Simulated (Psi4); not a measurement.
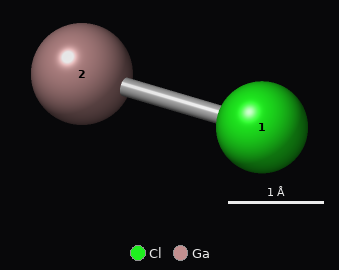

*The structure as given in the input (ball-and-stick view, seen at a tilt; atoms are numbered from 1 in the order of the input). Sticks mark near contacts.*

Bond lengths as drawn: Cl–Ga 2.22 Å.

**Excited-state calculation of GaCl**

- system: GaCl, SMILES [Cl][Ga]
- method: TDA (CAM-B3LYP)/def2-TZVP, RKS (Psi4 1.11)

The geometry comes from this level: PBE0-D4/def2-TZVP.

Input (clga.py):
```python
import psi4

psi4.set_memory(1600000000)
psi4.set_num_threads(1)
psi4.set_output_file('output.dat', False)

geom = psi4.geometry("""
0 1
Cl     0.00000000     0.00000000    -0.04452195
Ga     0.00000000     0.00000000     4.14258202
units au
symmetry c1
""")

psi4.set_options({
    'basis': 'def2-TZVP',
    'puream': True,
    'scf_type': 'pk',
    'dft_radial_points': 99,
    'dft_spherical_points': 590,
    'save_jk': True,
})

from psi4.driver.procrouting.response.scf_response import tdscf_excitations
e, wfn = psi4.energy("cam-b3lyp", molecule=geom, return_wfn=True)
states = tdscf_excitations(wfn, states=5, tda=True)
for k, s in enumerate(states, 1):
    print(f"root {k}: {s['EXCITATION ENERGY'] * 27.211386:.4f} eV  f = {s['OSCILLATOR STRENGTH (LEN)']:.4f}  {s['SYMMETRY']}")
print('E =', round(e, 9))
```

Launch command:
```bash
python clga.py
```

The program's output:
```
Psi4 1.11 release

   => Loading Basis Set <=

    Name: DEF2-TZVP
    Role: ORBITAL
    Keyword: BASIS

         ---------------------------------------------------------
                                   SCF
                              RKS Reference
                        1 Threads,   1525 MiB Core
         ---------------------------------------------------------

  ==> Geometry <==

    Molecular point group: c1
    Full point group: C_inf_v

    Geometry (in Bohr), charge = 0, multiplicity = 1:

       Center              X                  Y                   Z               Mass
    ------------   -----------------  -----------------  -----------------  -----------------
         CL           0.000000000000     0.000000000000    -2.777805826954    34.968852682000
         GA           0.000000000000     0.000000000000     1.409298143046    68.925573500000

  Running in c1 symmetry.

  Rotational constants: A = ************  B =      0.14801  C =      0.14801 [cm^-1]
  Rotational constants: A = ************  B =   4437.29110  C =   4437.29110 [MHz]
  Nuclear repulsion =  125.862649644212212

  Charge       = 0
  Multiplicity = 1
  Electrons    = 48
  Nalpha       = 24
  Nbeta        = 24

  ==> Algorithm <==

  SCF Algorithm Type is PK.
  DIIS enabled.
  MOM disabled.
  Fractional occupation disabled.
  Guess Type is SAD.
  Energy threshold   = 1.00e-06
  Density threshold  = 1.00e-06
  Integral threshold = 1.00e-12

  ==> Primary Basis <==

  Basis Set: DEF2-TZVP
    Blend: DEF2-TZVP
    Number of shells: 29
    Number of basis functions: 85
    Number of Cartesian functions: 97
    Spherical Harmonics?: true
    Max angular momentum: 3

  ==> DFT Potential <==

   => LibXC <=

    Version 7.1.2

   => Composite Functional: CAM-B3LYP <=

    CAM-B3LYP Hyb-GGA Exchange-Correlation Functional

    Deriv               =              1
    GGA                 =           TRUE
    Meta                =          FALSE

    Exchange Hybrid     =           TRUE
    MP2 Hybrid          =          FALSE

   => Exchange Functionals <=

    0.3500         Becke 88 [omega = 0.3300]
    0.4600   Short-range recipe for B88 functional - erf [omega = 0.3300]

   => Exact (HF) Exchange <=

    0.4600            HF,LR [omega = 0.3300]
    0.1900               HF

   => Correlation Functionals <=

    0.1900   Vosko, Wilk & Nusair (VWN5)
    0.8100   Lee, Yang & Parr

   => LibXC Density Thresholds  <==

    XC_HYB_GGA_XC_CAM_B3LYP:  1.00E-14

   => Molecular Quadrature <=

    Radial Scheme          =       TREUTLER
    Pruning Scheme         =           NONE
    Nuclear Scheme         =       TREUTLER

    Blocking Scheme        =         OCTREE
    BS radius alpha        =              1
    Pruning alpha          =              1
    Radial Points          =             99
    Spherical Points       =            590
    Total Points           =         108346
    Total Blocks           =            935
    Max Points             =            256
    Max Functions          =             80
    Weights Tolerance      =       1.00E-15

  ==> Integral Setup <==

  Using in-core PK algorithm.
   Calculation information:
      Number of atoms:                   2
      Number of AO shells:              29
      Number of primitives:             65
      Number of atomic orbitals:        97
      Number of basis functions:        85

      Integral cutoff                 1.00e-12
      Number of threads:                 1

  Performing in-core PK
  Using 20044020 doubles for integral storage.
  We computed 85289 shell quartets total.
  Whereas there are 94830 unique shell quartets.

  Computing range-separated integrals for PK
  We computed 85289 wK shell quartets total.
  Whereas there are 94830 wK unique shell quartets.

  ==> DiskJK: Disk-Based J/K Matrices <==

    J tasked:                  Yes
    K tasked:                  Yes
    wK tasked:                 Yes
    Omega:               3.300E-01
    Memory [MiB]:              931
    Schwarz Cutoff:          1E-12

  Cached 100.0% of DFT collocation blocks in 0.208 [GiB].

  Minimum eigenvalue in the overlap matrix is 1.2708559166E-02.
  Reciprocal condition number of the overlap matrix is 3.4349465314E-03.
    Using symmetric orthogonalization.

  ==> Pre-Iterations <==

  SCF Guess: Superposition of Atomic Densities via on-the-fly atomic UHF (no occupation information).

   -------------------------
    Irrep   Nso     Nmo
   -------------------------
     A         85      85
   -------------------------
    Total      85      85
   -------------------------

  ==> Iterations <==

                        Total Energy        Delta E     RMS |[F,P]|

   @RKS iter SAD: -2381.42588232209846   -2.38143e+03   0.00000e+00
   @RKS iter   1: -2383.37732706084034   -1.95144e+00   3.80380e-02 DIIS/ADIIS
   @RKS iter   2: -2348.48005903212834    3.48973e+01   1.32989e-01 ADIIS
   @RKS iter   3: -2383.75980217407960   -3.52797e+01   3.96290e-02 DIIS/ADIIS
   @RKS iter   4: -2385.26322777191217   -1.50343e+00   9.69679e-04 DIIS/ADIIS
   @RKS iter   5: -2385.26496335482989   -1.73558e-03   5.02360e-04 DIIS/ADIIS
   @RKS iter   6: -2385.26603059948411   -1.06724e-03   1.84564e-04 DIIS/ADIIS
   @RKS iter   7: -2385.26610802731420   -7.74278e-05   2.68244e-05 DIIS
   @RKS iter   8: -2385.26611038402280   -2.35671e-06   8.06253e-06 DIIS
   @RKS iter   9: -2385.26611071337493   -3.29352e-07   1.79725e-06 DIIS
   @RKS iter  10: -2385.26611073965341   -2.62785e-08   3.17503e-07 DIIS
  Energy and wave function converged.

  ==> Post-Iterations <==

   Electrons on quadrature grid:
      Ntotal   =   47.9999997977 ; deviation = -2.023e-07

    Orbital Energies [Eh]
    ---------------------

    Doubly Occupied:

       1A   -372.644170     2A   -101.557030     3A    -46.000790
       4A    -40.754856     5A    -40.754856     6A    -40.752818
       7A     -9.491492     8A     -7.249417     9A     -7.247529
      10A     -7.247529    11A     -5.586499    12A     -3.871789
      13A     -3.871789    14A     -3.865952    15A     -0.928691
      16A     -0.924045    17A     -0.924045    18A     -0.919691
      19A     -0.919691    20A     -0.855470    21A     -0.477200
      22A     -0.373478    23A     -0.373478    24A     -0.321432

    Virtual:

      25A     -0.027840    26A     -0.027840    27A      0.056738
      28A      0.192440    29A      0.212670    30A      0.212670
      31A      0.240776    32A      0.240776    33A      0.244198
      34A      0.282166    35A      0.282166    36A      0.302617
      37A      0.434235    38A      0.434235    39A      0.445442
      40A      0.521308    41A      0.521308    42A      0.599351
      43A      0.599351    44A      0.649374    45A      0.846057
      46A      0.846057    47A      0.885199    48A      0.885199
      49A      0.970628    50A      0.970628    51A      0.986893
      52A      0.991006    53A      0.991006    54A      1.082237
      55A      1.163180    56A      1.163180    57A      1.201930
      58A      1.841549    59A      1.841549    60A      1.934301
      61A      1.934301    62A      1.971825    63A      2.183366
      64A      2.183366    65A      2.195979    66A      2.195979
      67A      2.210732    68A      2.260805    69A      2.260805
      70A      2.313269    71A      2.313269    72A      2.323402
      73A      2.323402    74A      2.357487    75A      2.508479
      76A      2.508479    77A      2.730061    78A      3.244255
      79A      3.244255    80A      3.575854    81A      4.753156
      82A     10.793513    83A     10.793513    84A     11.047481
      85A     24.819356

    Final Occupation by Irrep:
              A
    DOCC [    24 ]
    NA   [    24 ]
    NB   [    24 ]

  @RKS Final Energy: -2385.26611073965341

   => Energetics <=

    Nuclear Repulsion Energy =            125.8626496442122118
    One-Electron Energy =               -3570.9126610848552446
    Two-Electron Energy =                1140.1226215871026852
    DFT Exchange-Correlation Energy =     -80.3387208861126680
    Empirical Dispersion Energy =           0.0000000000000000
    VV10 Nonlocal Energy =                  0.0000000000000000
    Total Energy =                      -2385.2661107396529587

Computation Completed

Properties will be evaluated at   0.000000,   0.000000,   0.000000 [a0]

Properties computed using the SCF density matrix

 Multipole Moments:

 ------------------------------------------------------------------------------------
     Multipole            Electronic (a.u.)      Nuclear  (a.u.)        Total (a.u.)
 ------------------------------------------------------------------------------------

 L = 1.  Multiply by 2.5417464519 to convert [e a0] to [Debye]
 Dipole X            :         -0.0000000            0.0000000           -0.0000000
 Dipole Y            :         -0.0000000            0.0000000           -0.0000000
 Dipole Z            :          4.5059557           -3.5344566            0.9714991
 Magnitude           :                                                    0.9714991

 ------------------------------------------------------------------------------------

	total time  =          7 seconds =       0.12 minutes

******************************************************************************************
**********                               WARNING                                **********
**********       The names of excited state variables changed between 1.5       **********
**********     and 1.6. For a quick solution, remove the symmetry specifier     **********
**********   from the variable name. For full details, see 'Notes on Psivars'   **********
**********                        in the documentation.                         **********
******************************************************************************************

         ---------------------------------------------------------
                         TDSCF excitation energies
         ---------------------------------------------------------

  ==> Options <==

     Residual threshold  : 1.0000e-04
     Initial guess       : denominators
     Reference           : RHF
     Solver type         : TDA (Davidson)

  ==> Requested Excitations <==

      5 singlet states with A symmetry

  ==> Seeking the lowest 5 singlet states with A symmetry

                         Generalized Davidson Solver

  ==> Options <==

    Max number of iterations        = 60
    Eigenvector tolerance           = 1.0000e-04
    Max number of expansion vectors = 1000

  => Iterations <=
                           Max[D[value]]     Max[|R|]   # vectors
  DavidsonSolver iter   1:   2.23502e-01  6.88758e-02     20
  DavidsonSolver iter   2:   4.79735e-03  9.64868e-03     25
  DavidsonSolver iter   3:   4.62902e-05  1.04997e-03     30
  DavidsonSolver iter   4:   6.15936e-07  1.18537e-04     35
  DavidsonSolver iter   5:   4.98357e-09  8.91137e-05     37      Converged

******************************************************************************************
**********                               WARNING                                **********
**********  Length-gauge rotatory strengths are **NOT** gauge-origin invariant  **********
******************************************************************************************

                                    Excitation Energy         Total Energy        Oscillator Strength             Rotatory Strength
     #   Sym: GS->ES (Trans)        au              eV              au          au (length)    au (velocity)    au (length)    au (velocity)
    ---- -------------------- --------------- --------------- --------------- --------------- --------------- --------------- ---------------
     1        A->A (1 A)       0.18474         5.02690        -2385.08138      0.1376          0.0159          0.0000          0.0000
     2        A->A (1 A)       0.18474         5.02690        -2385.08138      0.1376          0.0159          0.0000          0.0000
     3        A->A (1 A)       0.21796         5.93098        -2385.04815      0.0000          0.0000         -0.0000          0.0000
     4        A->A (1 A)       0.22065         6.00420        -2385.04546      0.0000          0.0000         -0.0000         -0.0000
     5        A->A (1 A)       0.22065         6.00420        -2385.04546      0.0000          0.0000         -0.0000          0.0000

Contributing excitations
Only contributions with abs(coeff) > 1.00e-01 will be printed:

Excited State    1 (1 A):   0.18474 au   246.64 nm f = 0.1376
  Sums of squares: Xssq =  1.000000e+00
     21a  ->  25a    -0.132825 ( 1.764%)
     24a  ->  25a     0.983879 (96.802%)

Excited State    2 (1 A):   0.18474 au   246.64 nm f = 0.1376
  Sums of squares: Xssq =  1.000000e+00
     21a  ->  26a    -0.132825 ( 1.764%)
     24a  ->  26a     0.983879 (96.802%)

Excited State    3 (1 A):   0.21796 au   209.05 nm f = 0.0000
  Sums of squares: Xssq =  1.000000e+00
     22a  ->  26a     0.696892 (48.566%)
     23a  ->  25a     0.696892 (48.566%)

Excited State    4 (1 A):   0.22065 au   206.50 nm f = 0.0000
  Sums of squares: Xssq =  1.000000e+00
     22a  ->  26a    -0.698093 (48.733%)
     23a  ->  25a     0.698093 (48.733%)

Excited State    5 (1 A):   0.22065 au   206.50 nm f = 0.0000
  Sums of squares: Xssq =  1.000000e+00
     22a  ->  25a    -0.698093 (48.733%)
     23a  ->  26a    -0.698093 (48.733%)

******************************************************************************************
**********                               WARNING                                **********
**********       The names of excited state variables changed between 1.5       **********
**********     and 1.6. For a quick solution, remove the symmetry specifier     **********
**********   from the variable name. For full details, see 'Notes on Psivars'   **********
**********                        in the documentation.                         **********
******************************************************************************************
```

Standard output:
```
root 1: 5.0269 eV  f = 0.1376  A
root 2: 5.0269 eV  f = 0.1376  A
root 3: 5.9310 eV  f = 0.0000  A
root 4: 6.0042 eV  f = 0.0000  A
root 5: 6.0042 eV  f = 0.0000  A
E = -2385.26611074
```

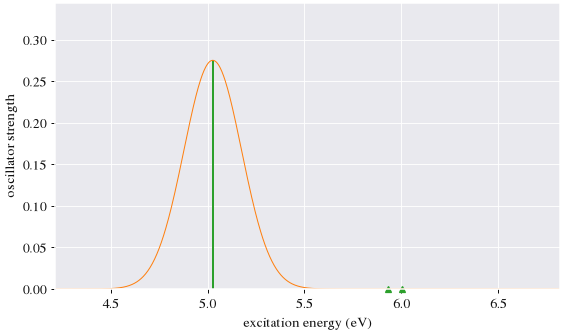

*Computed excitations as sticks (degenerate states added up, dark ones marked on the axis), with a Gaussian envelope of 0.35 eV full width at half maximum, scaled to the tallest.*

Of the 5 states the lowest lies at 5.03 eV (f = 0.138); the strongest line is at 5.03 eV, or 247 nm (f = 0.275, summed over 2 states that lie within 0.004 eV).

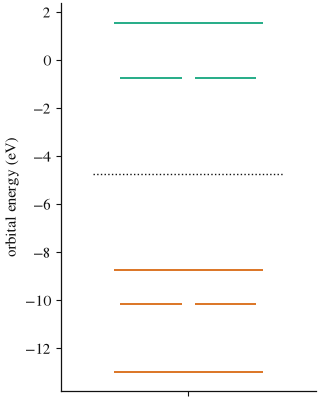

*Orbital energies near the frontier; the dotted line parts filled from empty levels, and levels within 0.02 eV of each other stand side by side.*

Highest filled −8.75 eV, lowest empty −0.76 eV, 7.99 eV apart.

Results in brief:

```csv
quantity,value
outcome,converged
total energy,−2385.266111 hartree
basis functions,85
HOMO,−8.75 eV
LUMO,−0.76 eV
dipole moment,2.47 D
lowest excitation,5.03 eV
hardware,"1 thread of Intel Xeon @ 2.70GHz, 189 GiB of memory available, shared host"
wall time,20 s
peak memory,0.61 GiB
```
